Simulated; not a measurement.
Single-point calculation of SrO

The run: single-point calculation of SrO, SMILES [O][Sr]. Method and program: CCSDTQ/STO-3G, RHF.

A bond length was changed on purpose from its optimised value.

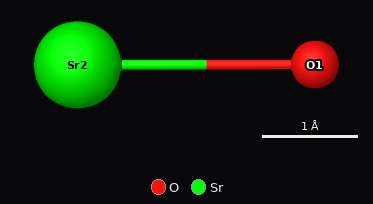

**Figure 1.** The structure (ball-and-stick view, seen on its broad side; atoms are numbered from 1 in the order of the input). Sticks mark near contacts.

## Input file
```yaml
crystal:
  periodic: [false, false, false]
  atoms:
    - {symbol: O, position_ang: [0.000000, 0.000000, -0.500830]}
    - {symbol: Sr, position_ang: [0.000000, 0.000000, 2.003170]}
basis:
  gaussian:
    orbitals: STO-3G
accuracy: high
magnetization:
  spin_polarized: false
scf:
  omitted_lower_state_checks: [cluster_reference, increment]
correlation:
  method: ccsdtq
  frozen_orbitals: {O: 1, Sr: 14}
```

Hardware: 1 thread of Arm Neoverse V1, 24 GiB of memory available, shared host.

Run as:
```bash
dft run job.yaml --threads 1 --pin off --max-ram 2610MiB --events-out events.jsonl --progress --plain --runs-dir runs
```

## Output
```
Functional definition: HF
  name "HF"
  exchange = exact_x
  correlation = 0
these checks for a lower state are left out or cut short: cluster_reference, increment
374 factors; integrals over basis functions are off by at most 2.7e-8 eV
mean field evaluation 1: about -86320.9673 eV, gradient 3.5e1 eV
mean field evaluation 2: about -86321.0379 eV, gradient 3.5e1 eV
mean field evaluation 4: about -86334.6394 eV, gradient 9.2e0 eV
mean field evaluation 8: about -86336.3671 eV, gradient 3.5e-1 eV
mean field evaluation 16: about -86336.3497 eV, gradient 1.2e-7 eV
mean field evaluation 32: about -86335.0675 eV, gradient 1.8e0 eV
mean field evaluation 64: about -86321.4179 eV, gradient 1.7e1 eV
mean field -86336.34974390 eV, -3172.8023322087 hartree, gradient 1.4e-8 eV, S^2 0.000000; 9 other end points of the search recorded, 0 dependent functions left out; unrestricted orbitals would lower it
15 core orbitals not correlated: weight in the atoms' cores, before any rotation towards them, 1.000 or more for the frozen orbitals, at most 0.000 for the correlated occupied ones
reference -86336.34974390 eV, -3172.8023322087 hartree; 8, 8 occupied and 4, 4 virtual orbitals, 374 factors
second order -1.31249255 eV of doubles, -0.00000000 eV of singles
cycle   1  -1.61195827 eV  change   -3.0e-1 eV  update   1.1e-1
cycle   2  -1.84713605 eV  change   -2.4e-1 eV  update   6.4e-2
cycle   3  -2.06999137 eV  change   -2.2e-1 eV  update   5.0e-2
cycle   4  -2.20361119 eV  change   -1.3e-1 eV  update   3.4e-2
cycle   5  -2.31714129 eV  change   -1.1e-1 eV  update   3.3e-2
cycle   6  -2.40079963 eV  change   -8.4e-2 eV  update   3.4e-2
cycle   7  -2.39266297 eV  change    8.1e-3 eV  update   1.7e-2
cycle   8  -2.39446660 eV  change   -1.8e-3 eV  update   1.8e-2
cycle   9  -2.40165535 eV  change   -7.2e-3 eV  update   2.5e-2
cycle  10  -2.40421268 eV  change   -2.6e-3 eV  update   2.1e-2
cycle  11  -2.40301345 eV  change    1.2e-3 eV  update   7.9e-3
cycle  12  -2.40316940 eV  change   -1.6e-4 eV  update   1.0e-2
cycle  13  -2.40273551 eV  change    4.3e-4 eV  update   6.0e-3
cycle  14  -2.40250356 eV  change    2.3e-4 eV  update   4.7e-3
cycle  15  -2.40258571 eV  change   -8.2e-5 eV  update   1.1e-3
cycle  16  -2.40254114 eV  change    4.5e-5 eV  update   1.7e-3
cycle  17  -2.40249524 eV  change    4.6e-5 eV  update   3.6e-4
cycle  18  -2.40247056 eV  change    2.5e-5 eV  update   4.7e-4
cycle  19  -2.40249515 eV  change   -2.5e-5 eV  update   1.2e-3
cycle  20  -2.40250838 eV  change   -1.3e-5 eV  update   3.5e-4
cycle  21  -2.40260041 eV  change   -9.2e-5 eV  update   3.7e-4
cycle  22  -2.40261834 eV  change   -1.8e-5 eV  update   2.0e-4
cycle  23  -2.40262717 eV  change   -8.8e-6 eV  update   9.8e-5
cycle  24  -2.40263217 eV  change   -5.0e-6 eV  update   6.6e-5
cycle  25  -2.40263418 eV  change   -2.0e-6 eV  update   1.9e-5
cycle  26  -2.40263462 eV  change   -4.3e-7 eV  update   2.0e-5
cycle  27  -2.40263446 eV  change    1.5e-7 eV  update   7.5e-6
cycle  28  -2.40263436 eV  change    1.0e-7 eV  update   1.3e-5
cycle  29  -2.40263469 eV  change   -3.3e-7 eV  update   7.6e-6
cycle  30  -2.40263446 eV  change    2.2e-7 eV  update   5.3e-6
cycle  31  -2.40263447 eV  change   -4.7e-9 eV  update   4.9e-6
cycle  32  -2.40263441 eV  change    6.3e-8 eV  update   1.5e-6
cycle  33  -2.40263441 eV  change   -8.8e-9 eV  update   9.1e-7
cycle  34  -2.40263442 eV  change   -2.8e-9 eV  update   4.4e-7
cycle  35  -2.40263441 eV  change    8.6e-9 eV  update   3.9e-7
cycle  36  -2.40263440 eV  change    9.1e-9 eV  update   3.6e-7
cycle  37  -2.40263440 eV  change   -4.9e-9 eV  update   2.1e-7
cycle  38  -2.40263444 eV  change   -3.7e-8 eV  update   2.3e-7
cycle  39  -2.40263446 eV  change   -2.4e-8 eV  update   6.5e-8
cycle  40  -2.40263450 eV  change   -3.4e-8 eV  update   1.3e-7
cycle  41  -2.40263452 eV  change   -1.7e-8 eV  update   2.1e-7
cycle  42  -2.40263451 eV  change    7.6e-9 eV  update   1.0e-7
cycle  43  -2.40263451 eV  change   -2.1e-9 eV  update   1.9e-7
cycle  44  -2.40263451 eV  change  -3.8e-10 eV  update   5.6e-8
cycle  45  -2.40263450 eV  change    5.9e-9 eV  update   4.8e-8
cycle  46  -2.40263450 eV  change    2.1e-9 eV  update   1.7e-7
cycle  47  -2.40263450 eV  change   -1.5e-9 eV  update   1.7e-8
cycle  48  -2.40263450 eV  change  -8.5e-10 eV  update   3.7e-8
cycle  49  -2.40263451 eV  change   -1.3e-9 eV  update   2.5e-8
cycle  50  -2.40263451 eV  change   -1.1e-9 eV  update   3.2e-8
cycle  51  -2.40263451 eV  change  -9.3e-10 eV  update   8.6e-9
cycle  52  -2.40263451 eV  change  -9.9e-10 eV  update   7.7e-9
cycle  53  -2.40263451 eV  change  -8.9e-10 eV  update   1.1e-8
cycle  54  -2.40263451 eV  change  -9.0e-10 eV  update   2.8e-9
cycle  55  -2.40263451 eV  change  -3.9e-10 eV  update   2.2e-9
cycle  56  -2.40263451 eV  change   3.2e-10 eV  update   2.6e-9
cycle  57  -2.40263451 eV  change   1.2e-10 eV  update   1.3e-9
Total energy: -86338.75237841 eV, -3172.8906273984 hartree
Checks for a lower state left out: cluster_reference, increment
```

## Summary

- outcome: converged
- total energy: −3172.890627 hartree
- SCF energy: −3172.802332 hartree
- MP2 energy: −3172.850565 hartree
- correlation energy: −0.088295 hartree
- basis functions: 27
- T1 diagnostic: 0.056
- SCF solution under orbital rotations: stable within restricted orbitals
- wall time: 13 s
- peak memory: 0.47 GiB
